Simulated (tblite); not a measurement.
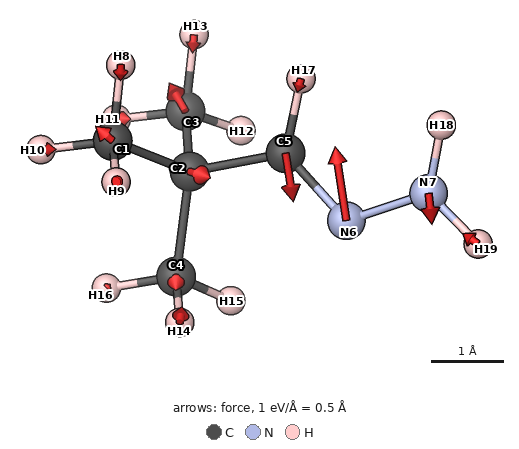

Starting geometry of C5H12N2 with the computed forces as red arrows. Style: ball-and-stick. Shown at a tilt.

Theory: GFN2-xTB geometry optimisation, gas phase in tblite. 

Question: What follows when this structure is relaxed?

Answer: It isn't relaxed: the largest force vector, on N6, is 2.15 eV/Å. The final displacements have little in common with the starting forces (cosine between the two patterns 0.21). After 44 geometry steps the energy has fallen by 4.13 kcal/mol. H19 moves most after the best rigid fit: 0.23 Å. Largest moves by element: H 0.23 Å, N 0.21 Å, C 0.07 Å. Among the contacts that change: C5–N6 1.293 → 1.263 Å, C2–C5 1.531 → 1.501 Å, C2–C3 1.514 → 1.535 Å, C1–H8 1.106 → 1.088 Å. Among the angles between lasting bonds that change: N6–N7–H19 118.0° → 112.1°, C5–N6–N7 115.1° → 120.7°, N6–N7–H18 122.4° → 117.2°.

Cost: the GFN2-xTB geometry optimisation behind this (19 atoms in its input) took 0.39 s on one thread of Arm Neoverse N1, with a peak memory of 0.18 GiB. The host was shared with other jobs.
